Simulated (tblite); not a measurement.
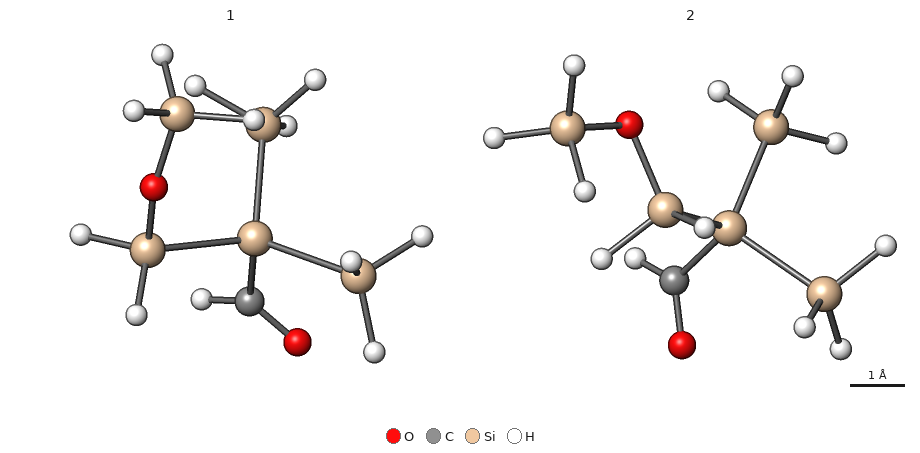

Two geometries of CH$_{12}$O$_{2}$Si$_{5}$, drawn at one scale. One is the start of a relaxation, the other its converged end. A ball-and-stick model, seen from a free direction.

The calculation used tblite 0.8.0, GFN2-xTB geometry optimisation, gas phase. 

Question: Which one is relaxed?

Answer: Structure 1 is the relaxed one. The largest moves after the best rigid fit, 2.88 Å, are those of H atoms. By element the largest moves are H 2.88 Å, O 1.48 Å, Si 1.40 Å, C 0.78 Å. Among the contacts that change: Si–Si 2.742 → 3.197 Å, Si–Si 2.230 → 2.357 Å, O–Si 1.727 → 1.614 Å, Si–Si 2.216 → 2.328 Å. Among the angles between lasting bonds that change: Si–O–Si 105.0° → 160.9°, C–Si–Si 113.0° → 102.7°, Si–Si–O 112.9° → 102.7°. Groups turn about O–Si by about 155°, O–Si by about 145°, Si–Si by about 70°. After 292 geometry steps the energy has fallen by 1.492 eV. The run took 13 s on 1 thread of AMD EPYC (shared host).
